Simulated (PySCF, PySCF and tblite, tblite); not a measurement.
# 2-vinyl-1,3-dioxolane (C₅H₈O₂): a scan of pseudorotation, part 4 of 4

PySCF and tblite. Atoms count from 0. The steps go on from the part before.

## 16. Couplings, coordinate held at 144: B3LYP/6-31G*+pcJ-1

Job settings and geometry (Å):

```
{"job": {"kind": "j", "xc": "B3LYP", "basis": {"default": "6-31G*", "H": "pcJ-1"}, "nuclei": ["H"], "every": 4, "pop": false}, "charge": 0, "multiplicity": 1}
C      2.223374     1.190048    -0.021019
C      1.793028    -0.052315     0.066652
C      0.410347    -0.428198     0.521726
O     -0.198601    -1.241786    -0.450302
C     -1.582466    -1.023261    -0.324456
C     -1.658883     0.457015     0.069918
O     -0.430835     0.689901     0.730395
H      3.221095     1.422546    -0.350512
H      1.585201     2.015823     0.243634
H      2.401429    -0.904414    -0.198243
H      0.481844    -0.983237     1.484266
H     -2.055238    -1.254460    -1.277311
H     -2.001410    -1.658384     0.469107
H     -2.482647     0.678329     0.752317
H     -1.725855     1.103199    -0.814364
```

The program printed:

```text
coarse grid: 12568 points
cycle   1  E = -345.6760014273  dE =  1.065e+00  |g| = 8.067e-01  |ddm| = 3.441e+00
cycle   2  E = -345.5379243728  dE =  1.381e-01  |g| = 1.184e+00  |ddm| = 1.606e+00
cycle   3  E = -345.8015766152  dE = -2.637e-01  |g| = 9.810e-02  |ddm| = 1.030e+00
cycle   4  E = -345.8034568502  dE = -1.880e-03  |g| = 3.605e-02  |ddm| = 1.060e-01
cycle   5  E = -345.8037528548  dE = -2.960e-04  |g| = 1.296e-02  |ddm| = 3.870e-02
cycle   6  E = -345.8037877769  dE = -3.492e-05  |g| = 5.371e-03  |ddm| = 1.369e-02
cycle   7  E = -345.8037950395  dE = -7.263e-06  |g| = 4.959e-04  |ddm| = 4.614e-03
final grid: 121432 points
cycle   8  E = -345.7474587698  dE = -3.409e-05  |g| = 6.762e-03  |ddm| = 2.206e-02
cycle   9  E = -345.7474528443  dE =  5.926e-06  |g| = 8.784e-03  |ddm| = 1.166e-02
cycle  10  E = -345.7474694856  dE = -1.664e-05  |g| = 1.085e-03  |ddm| = 6.455e-03
cycle  11  E = -345.7474697258  dE = -2.401e-07  |g| = 1.557e-04  |ddm| = 1.044e-03
cycle  12  E = -345.7474697296  dE = -3.805e-09  |g| = 7.479e-05  |ddm| = 1.732e-04
cycle  13  E = -345.7474697306  dE = -1.016e-09  |g| = 2.903e-05  |ddm| = 7.742e-05
cycle  14  E = -345.7474697308  dE = -1.867e-10  |g| = 4.538e-06  |ddm| = 2.712e-05
converged SCF energy = -345.7474697308

Indirect spin-spin couplings (Hz)
  i      j    bonds     total        FC       PSO       DSO        SD
  7 H    8 H    2      0.449     1.175     2.752    -3.478         -
  7 H    9 H    3     11.822    12.359     0.201    -0.738         -
  7 H   10 H    4     -2.524    -1.998     1.023    -1.549         -
  7 H   11 H    6     -0.197     0.133     0.650    -0.980         -
  7 H   12 H    6     -0.491    -0.097     0.820    -1.214         -
  7 H   13 H    6     -0.424    -0.026     0.821    -1.219         -
  7 H   14 H    6     -0.262    -0.006     0.450    -0.705         -
  8 H    9 H    3     16.906    18.507     1.617    -3.219         -
  8 H   10 H    4     -2.597    -2.236     0.678    -1.040         -
  8 H   11 H    6     -0.258     0.043     0.602    -0.904         -
  8 H   12 H    6     -0.421    -0.063     0.770    -1.128         -
  8 H   13 H    6     -0.203     0.008     0.450    -0.661         -
  9 H   10 H    3      1.775     1.735     0.380    -0.340         -
  9 H   11 H    5     -0.317     0.012     0.784    -1.114         -
  9 H   12 H    5     -0.305     0.033     0.817    -1.156         -
  9 H   13 H    5      0.160     0.672     1.119    -1.631         -
  9 H   14 H    5     -0.472    -0.076     0.797    -1.193         -
 10 H   11 H    4     -1.554    -0.850     1.494    -2.198         -
 10 H   12 H    4      0.615     0.407    -0.496     0.703         -
 10 H   13 H    4     -0.470    -0.124     0.701    -1.047         -
 11 H   12 H    2     -8.163    -7.708     1.762    -2.217         -
 11 H   13 H    3      0.600     1.073     1.019    -1.492         -
 11 H   14 H    3      6.808     6.652    -0.109     0.265         -
 12 H   13 H    3      7.375     7.193    -0.160     0.341         -
 12 H   14 H    3      9.969    10.835     1.670    -2.537         -
 13 H   14 H    2     -6.476    -6.041     1.751    -2.186         -
```

Wall time 15 s (1 thread of Intel Xeon 6975P-C, shared host); peak memory 0.79 GiB.

In short: HOMO -6.90 eV, LUMO 0.45 eV; dipole 1.25 D.

## 17. Couplings, coordinate held at 216: B3LYP/6-31G*+pcJ-1

Job settings and geometry (Å):

```
{"job": {"kind": "j", "xc": "B3LYP", "basis": {"default": "6-31G*", "H": "pcJ-1"}, "nuclei": ["H"], "every": 4, "pop": false}, "charge": 0, "multiplicity": 1}
C      1.979598     1.222569    -0.088816
C      1.617792    -0.043518    -0.030754
C      0.428358    -0.549241     0.753436
O     -0.266630    -1.523153    -0.014064
C     -1.541733    -1.006847    -0.337537
C     -1.446550     0.470461     0.061552
O     -0.492135     0.448468     1.099158
H      2.835606     1.542254    -0.657841
H      1.431248     1.983319     0.442029
H      2.146479    -0.825744    -0.554963
H      0.782440    -1.015733     1.688345
H     -1.731489    -1.154237    -1.402711
H     -2.305997    -1.531689     0.249046
H     -2.372474     0.882328     0.459517
H     -1.090746     1.080702    -0.779392
```

The program printed:

```text
coarse grid: 12568 points
cycle   1  E = -345.6783035670  dE =  1.055e+00  |g| = 8.009e-01  |ddm| = 3.453e+00
cycle   2  E = -345.5488178937  dE =  1.295e-01  |g| = 1.163e+00  |ddm| = 1.537e+00
cycle   3  E = -345.8014858510  dE = -2.527e-01  |g| = 1.041e-01  |ddm| = 9.781e-01
cycle   4  E = -345.8036472178  dE = -2.161e-03  |g| = 3.687e-02  |ddm| = 1.136e-01
cycle   5  E = -345.8039564704  dE = -3.093e-04  |g| = 1.300e-02  |ddm| = 3.942e-02
cycle   6  E = -345.8039910177  dE = -3.455e-05  |g| = 5.566e-03  |ddm| = 1.398e-02
cycle   7  E = -345.8039989053  dE = -7.888e-06  |g| = 5.497e-04  |ddm| = 4.815e-03
final grid: 121432 points
cycle   8  E = -345.7475086379  dE = -3.317e-05  |g| = 6.830e-03  |ddm| = 2.017e-02
cycle   9  E = -345.7475016856  dE =  6.952e-06  |g| = 9.105e-03  |ddm| = 1.187e-02
cycle  10  E = -345.7475195102  dE = -1.782e-05  |g| = 1.044e-03  |ddm| = 6.689e-03
cycle  11  E = -345.7475197307  dE = -2.205e-07  |g| = 1.655e-04  |ddm| = 1.033e-03
cycle  12  E = -345.7475197355  dE = -4.867e-09  |g| = 5.324e-05  |ddm| = 1.645e-04
cycle  13  E = -345.7475197360  dE = -4.489e-10  |g| = 2.676e-05  |ddm| = 6.147e-05
converged SCF energy = -345.7475197360

Indirect spin-spin couplings (Hz)
  i      j    bonds     total        FC       PSO       DSO        SD
  7 H    8 H    2      0.328     1.038     2.727    -3.436         -
  7 H    9 H    3     11.919    12.445     0.171    -0.697         -
  7 H   10 H    4     -2.819    -2.293     1.014    -1.540         -
  7 H   11 H    6     -0.283    -0.033     0.481    -0.731         -
  7 H   12 H    6     -0.432    -0.021     0.871    -1.282         -
  7 H   13 H    6     -0.421    -0.031     0.807    -1.198         -
  7 H   14 H    6     -0.195    -0.070     0.145    -0.269         -
  8 H    9 H    3     17.256    18.854     1.592    -3.190         -
  8 H   10 H    4     -2.693    -2.438     0.463    -0.718         -
  8 H   11 H    6     -0.265     0.009     0.544    -0.817         -
  8 H   12 H    6     -0.419    -0.053     0.806    -1.171         -
  8 H   14 H    6      0.369    -0.013    -0.908     1.291         -
  9 H   10 H    3      1.216     1.299     0.631    -0.714         -
  9 H   11 H    5     -0.156    -0.016     0.321    -0.461         -
  9 H   12 H    5     -0.338     0.095     1.051    -1.484         -
 10 H   11 H    4     -1.145    -0.411     1.640    -2.374         -
 10 H   12 H    4     -0.536    -0.208     0.652    -0.980         -
 10 H   13 H    4     -1.397    -0.778     1.368    -1.987         -
 10 H   14 H    4     -1.279    -0.507     1.582    -2.354         -
 11 H   12 H    2     -6.654    -6.219     1.751    -2.187         -
 11 H   13 H    3      0.576     1.046     0.998    -1.468         -
 11 H   14 H    3      7.279     7.085    -0.217     0.411         -
 12 H   13 H    3      6.908     6.758    -0.105     0.256         -
 12 H   14 H    3     10.115    10.975     1.647    -2.506         -
 13 H   14 H    2     -7.944    -7.518     1.707    -2.134         -
```

It took 14 s on 1 thread of Intel Xeon 6975P-C, shared host; peak memory 0.8 GiB.

In short: HOMO -6.91 eV, LUMO 0.36 eV; dipole 1.28 D.

## 18. Couplings, coordinate held at 288: B3LYP/6-31G*+pcJ-1

Job settings and geometry (Å):

```
{"job": {"kind": "j", "xc": "B3LYP", "basis": {"default": "6-31G*", "H": "pcJ-1"}, "nuclei": ["H"], "every": 4, "pop": false}, "charge": 0, "multiplicity": 1}
C      1.863151     1.130938    -0.311870
C      1.546755    -0.094588     0.055623
C      0.390023    -0.427975     0.972047
O     -0.348810    -1.525248     0.493300
C     -1.275155    -0.976677    -0.416605
C     -1.530323     0.444478     0.128493
O     -0.528125     0.629522     1.110364
H      2.697837     1.335301    -0.960213
H      1.296638     1.977119     0.040280
H      2.094974    -0.963240    -0.280296
H      0.772878    -0.689664     1.968768
H     -0.848467    -0.937142    -1.427812
H     -2.162282    -1.609023    -0.414973
H     -2.503328     0.537822     0.618173
H     -1.442555     1.200764    -0.659188
```

The program printed:

```text
coarse grid: 12568 points
cycle   1  E = -345.6777631673  dE =  1.058e+00  |g| = 8.017e-01  |ddm| = 3.459e+00
cycle   2  E = -345.5467850691  dE =  1.310e-01  |g| = 1.167e+00  |ddm| = 1.561e+00
cycle   3  E = -345.8007942182  dE = -2.540e-01  |g| = 1.085e-01  |ddm| = 1.003e+00
cycle   4  E = -345.8031559593  dE = -2.362e-03  |g| = 3.919e-02  |ddm| = 1.202e-01
cycle   5  E = -345.8034977498  dE = -3.418e-04  |g| = 1.437e-02  |ddm| = 4.200e-02
cycle   6  E = -345.8035418692  dE = -4.412e-05  |g| = 5.606e-03  |ddm| = 1.521e-02
cycle   7  E = -345.8035498755  dE = -8.006e-06  |g| = 5.573e-04  |ddm| = 4.876e-03
final grid: 121432 points
cycle   8  E = -345.7473018816  dE = -3.585e-05  |g| = 6.737e-03  |ddm| = 2.259e-02
cycle   9  E = -345.7472951427  dE =  6.739e-06  |g| = 8.954e-03  |ddm| = 1.220e-02
cycle  10  E = -345.7473126794  dE = -1.754e-05  |g| = 1.081e-03  |ddm| = 6.894e-03
cycle  11  E = -345.7473129103  dE = -2.309e-07  |g| = 1.872e-04  |ddm| = 1.040e-03
cycle  12  E = -345.7473129165  dE = -6.189e-09  |g| = 5.881e-05  |ddm| = 1.782e-04
cycle  13  E = -345.7473129171  dE = -5.895e-10  |g| = 3.226e-05  |ddm| = 7.386e-05
cycle  14  E = -345.7473129173  dE = -2.535e-10  |g| = 5.518e-06  |ddm| = 2.891e-05
converged SCF energy = -345.7473129173

Indirect spin-spin couplings (Hz)
  i      j    bonds     total        FC       PSO       DSO        SD
  7 H    8 H    2      0.426     1.137     2.703    -3.413         -
  7 H    9 H    3     11.703    12.234     0.163    -0.693         -
  7 H   10 H    4     -2.901    -2.371     1.022    -1.552         -
  7 H   12 H    6     -0.296     0.102     0.829    -1.227         -
  7 H   13 H    6     -0.445    -0.010     0.906    -1.341         -
  7 H   14 H    6     -0.171    -0.014     0.246    -0.403         -
  8 H    9 H    3     17.008    18.604     1.579    -3.175         -
  8 H   10 H    4     -2.810    -2.530     0.511    -0.791         -
  8 H   12 H    6     -0.375     0.030     0.853    -1.258         -
  8 H   13 H    6     -0.216     0.044     0.554    -0.814         -
  8 H   14 H    6      0.445     0.014    -1.000     1.431         -
  9 H   10 H    3      1.357     1.423     0.587    -0.653         -
  9 H   11 H    5      0.200     0.020    -0.342     0.523         -
  9 H   12 H    5     -0.345     0.048     0.915    -1.308         -
  9 H   14 H    5     -0.486    -0.136     0.699    -1.049         -
 10 H   11 H    4     -1.602    -0.848     1.564    -2.318         -
 10 H   12 H    4     -1.258    -0.628     1.402    -2.031         -
 10 H   13 H    4     -1.216    -0.671     1.152    -1.696         -
 10 H   14 H    4     -1.125    -0.363     1.609    -2.371         -
 11 H   12 H    2     -7.737    -7.317     1.715    -2.135         -
 11 H   13 H    3      7.699     8.459     1.466    -2.227         -
 11 H   14 H    3      9.691     9.397    -0.435     0.728         -
 12 H   13 H    3      8.852     8.661    -0.193     0.385         -
 12 H   14 H    3      2.880     3.462     1.176    -1.758         -
 13 H   14 H    2     -6.596    -6.182     1.716    -2.131         -
```

Run time: 15 s. Hardware: 1 thread of Intel Xeon 6975P-C, shared host; peak memory 0.8 GiB.

In short: HOMO -7.10 eV, LUMO 0.26 eV; dipole 1.42 D.

## 19. The scan in numbers

Job settings and geometry (Å):

```
{"job": {"smiles": "C=CC1OCCO1", "charge": 0, "mult": 1, "motion": "pseudorotation", "what": "5-membered ring", "atoms": [2, 3, 4, 5, 6], "ring": [2, 3, 4, 5, 6], "study": "scan", "drives": [{"terms": [["phase", [2, 3, 4, 5, 6], 1]], "values": [0, 18, 36, 54, 72, 90, 108, 126, 144, 162, 180, 198, 216, 234, 252, 270, 288, 306, 324, 342], "periodic": true}], "seed": 634, "jobs": [{"kind": "nmr", "xc": "PBE0", "basis": "pcSseg-1", "every": 2}, {"kind": "j", "xc": "B3LYP", "basis": {"default": "6-31G*", "H": "pcJ-1"}, "nuclei": ["H"], "every": 4}], "xc": "PBE0", "basis": "pcSseg-1", "kind": "scan"}, "charge": 0, "multiplicity": 1}
C      1.836579     1.152063    -0.297043
C      1.541277    -0.083050     0.055867
C      0.394349    -0.447981     0.972325
O     -0.335888    -1.544054     0.472692
C     -1.295348    -0.995055    -0.403750
C     -1.495182     0.447938     0.111043
O     -0.537599     0.589310     1.141702
H      2.662554     1.377131    -0.949655
H      1.261534     1.985880     0.070696
H      2.101619    -0.938286    -0.294029
H      0.784945    -0.727199     1.961015
H     -0.922251    -0.995745    -1.436102
H     -2.196691    -1.605375    -0.339606
H     -2.482818     0.610114     0.547931
H     -1.321496     1.182300    -0.684047
```

The program printed:

```text
coordinate    xTB      DFT (kcal/mol)
   359.90    0.926    0.693
    18.00    1.063        -
    36.00    1.113    1.181
    54.00    1.098        -
    72.00    1.043    1.392
    90.00    1.046        -
   108.00    1.054    1.288
   126.00    1.059        -
   144.00    1.013    0.853
   162.00    0.899        -
   180.10    0.733    0.648
   198.10    0.529        -
   216.00    0.369    0.458
   234.00    0.244        -
   252.00    0.121    0.576
   270.00    0.000        -
   288.00    0.009    0.000
   305.90    0.197        -
   323.90    0.442    0.085
   341.90    0.712        -
```

Shieldings (ppm) of atoms that vary much, hydrogens weighed ten times:

| coordinate (°) | DFT energy (kcal/mol) | O6 | O3 | H10 | C0 | C1 |
| --- | --- | --- | --- | --- | --- | --- |
| 359.9 | 0.69 | 266.0 | 254.8 | 25.78 | 64.9 | 41.4 |
| 36.0 | 1.18 | 252.9 | 257.5 | 25.99 | 65.6 | 43.6 |
| 72.0 | 1.39 | 248.9 | 248.9 | 26.21 | 64.4 | 44.7 |
| 108.0 | 1.29 | 260.3 | 239.4 | 26.17 | 64.0 | 44.6 |
| 144.0 | 0.85 | 269.8 | 240.4 | 25.95 | 65.1 | 43.5 |
| 180.1 | 0.65 | 268.1 | 251.3 | 25.69 | 67.8 | 41.4 |
| 216.0 | 0.46 | 260.0 | 257.0 | 25.57 | 67.8 | 40.0 |
| 252.0 | 0.58 | 257.6 | 251.0 | 25.58 | 64.2 | 40.3 |
| 288.0 | 0.00 | 267.6 | 243.8 | 25.64 | 62.3 | 41.4 |
| 323.9 | 0.09 | 273.6 | 247.4 | 25.65 | 62.8 | 40.5 |

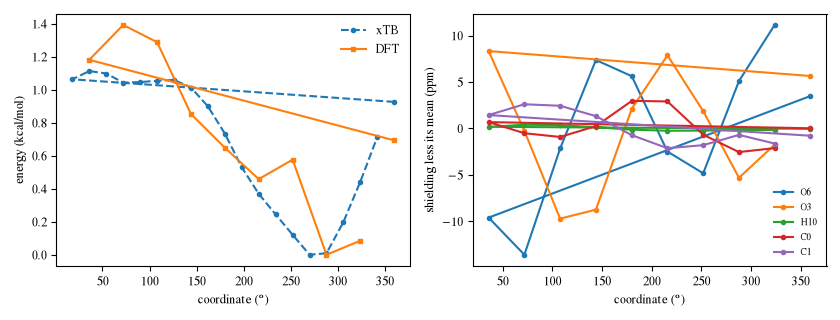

Energy and shieldings along the coordinate.

Couplings (Hz) that vary most among those listed at every point:

| coordinate (°) | H12–H14 | H11–H13 | H12–H13 | H11–H14 | H10–H12 | H10–H13 |
| --- | --- | --- | --- | --- | --- | --- |
| 359.9 | 0.1 | 10.2 | 5.9 | 5.8 | -1.2 | 0.3 |
| 72.0 | 3.1 | 7.8 | 9.9 | 9.0 | 0.8 | 0.5 |
| 144.0 | 10.0 | 0.6 | 7.4 | 6.8 | 0.6 | -0.5 |
| 216.0 | 10.1 | 0.6 | 6.9 | 7.3 | -0.5 | -1.4 |
| 288.0 | 2.9 | 7.7 | 8.9 | 9.7 | -1.3 | -1.2 |

## 20. Summary of results

This closing draws on all 4 parts.

| quantity | value |
| --- | --- |
| energy range along the scan | DFT 1.39, xTB 1.11 kcal/mol |
| range of σ(O6) | 248.9 to 273.6 ppm |

The coupling H12–H14 swings from 0.1 to 10.1 Hz along the coordinate. The DFT energy changes by 1.39 kcal/mol over the points computed, against kT of 0.59 kcal/mol at 298 K.
